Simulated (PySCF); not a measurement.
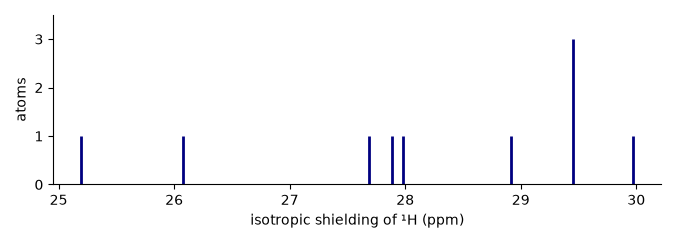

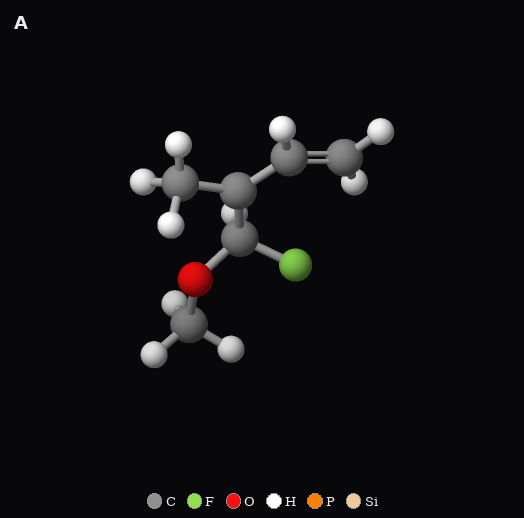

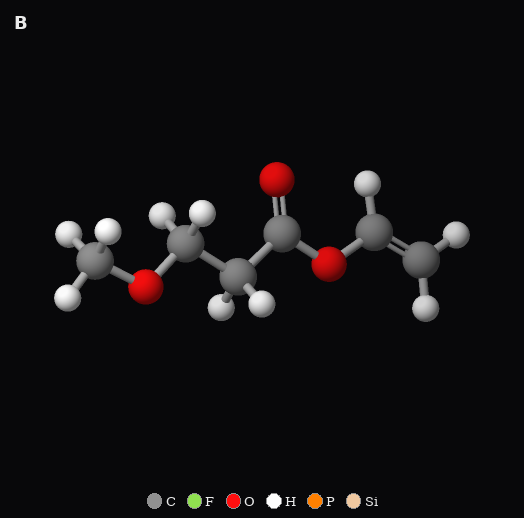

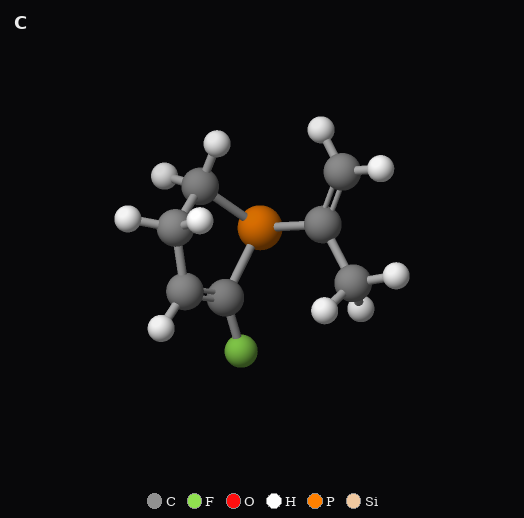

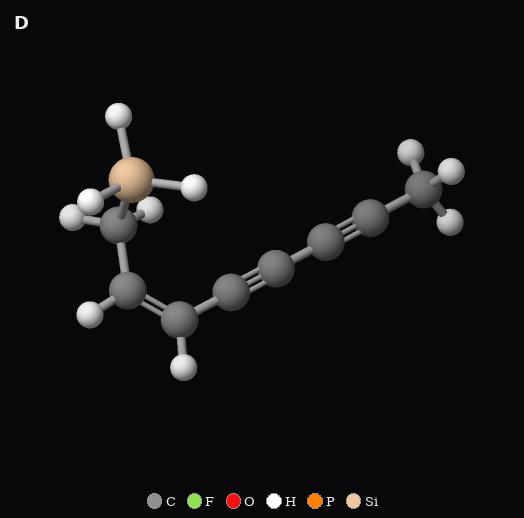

The sticks are computed shieldings of one of the molecules, for one fixed geometry (GFN2-xTB) with near-equal lines merged to their mean. Low shielding means a high chemical shift. Method: GIAO PBE0/pcSseg-1 NMR shielding, non-relativistic, gas phase (PySCF 2.14.0).

> Which molecule gives this pattern?

D, `CC#CC#C/C=C\C[SiH3]`. Its 10 H atoms give lines at 25.19, 26.07, 27.69, 27.88, 27.98, 28.92, 29.45 (3 atoms), 29.98 ppm.

The geometry is semi-empirical. Around P, Si such bond lengths and angles can be off by a tenth of an ångström or more and by several degrees, and values that hang on the shape move with them.

Cost: 4 timed runs behind this (PBE0/pcSseg-1 NMR shielding; inputs of 18 to 19 atoms) needed 31 to 43 s of wall time each, on one thread of Arm Neoverse V1 or Arm Neoverse V2 (where recorded). Some hosts were shared, so the times are rough.
